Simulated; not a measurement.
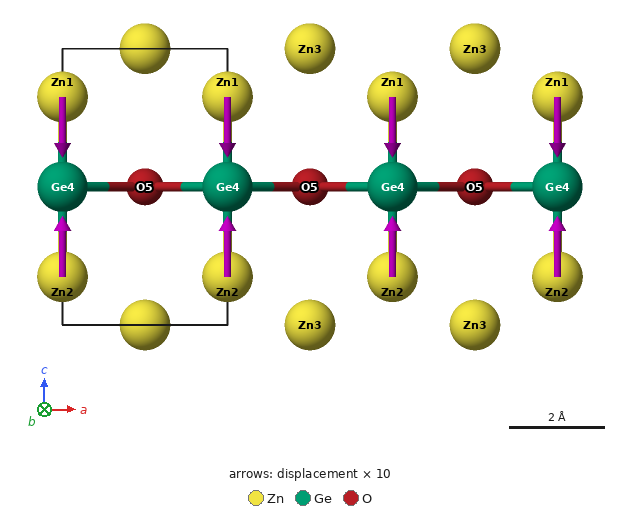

This is a relaxation of solid Zn₃GeO (a generated structure, set up in P4/mmm) (coarse preliminary run). The starting structure is drawn; purple arrows show the displacements (the part carried along by the change of the cell is left out), 10 times their true length.

A ball-and-stick model of the cell of the calculation, repeated 3 × 1 × 1 with one cell outlined, seen along the b axis.

Method: DFT PBE, scalar-relativistic, plane waves, PAW.

Input
```yaml
crystal:
  lattice:
    - [3.4999638, 0.0, 0.0]
    - [0.0, 3.4999638, 0.0]
    - [0.0, 0.0, 5.86261829]
  atoms:
    - { symbol: Zn, position: [0.0, 0.0, 0.82544584] }
    - { symbol: Zn, position: [0.0, 0.0, 0.17455416] }
    - { symbol: Zn, position: [0.5, 0.5, 0.0] }
    - { symbol: Ge, position: [0.0, 0.0, 0.5] }
    - { symbol: O, position: [0.5, 0.5, 0.5] }
basis:
  ecutwfc: 420
kpoints:
  mp_grid: { grid: [6, 6, 4] }
hamiltonian:
  xc: pbe
scf:
  occupations: { method: gaussian, width: 0.1 }
  lower_state_search: "off"
output:
  forces: true
  stress: true
  eigenvalues: true
relax:
  adjacent_minimum: "off"
  f_tol: 0.04
  max_steps: 70
  cell: { stress_tol: 0.4 }
```

Launched with:
```bash
dft run input.yaml --threads 1 --pin off --max-ram 2560MiB --backend cpu --events-out ev --progress --plain --runs-dir out
```

Which element moves most?

Answer. Zinc: up to 0.13 Å, against 0.00 Å for oxygen.

Describe the change and its energy.

Answer. The largest moves relative to the cell, 0.13 Å, are those of Zn1 and Zn2. Zn2 goes along +c. O and Ge stay in place. The drawn cell changes as follows: a = b 3.500 → 3.061 Å (−12.6 %), c 5.863 → 8.208 Å (+40.0 %); the volume changes by +7.1 %. Near-neighbour distances that change, for instance: Zn1–Zn2 2.047 → 3.125 Å, Zn1–Ge4 1.908 → 2.542 Å, Ge4–O5 2.475 → 2.164 Å. Near contacts open: Zn1–Zn2 (2.05 → 3.12 Å). The space group stays P4/mmm (No. 123). The energy falls by 1036 meV per atom in 13 accepted moves (17 points after the start). The largest force component goes from 5 to 0.0044 eV/Å. The pressure goes from 32.63 to −0.02 GPa. The line search rejected the trial step at point 6 of the run, counted from 0. At 3 points the geometry stayed and the basis and grid were re-selected for the new cell (energy shift of 61.2 meV per atom at most each time). Cost: 3.1 min on 1 thread of Arm Neoverse N1, on a shared host, peak memory 0.39 GiB.
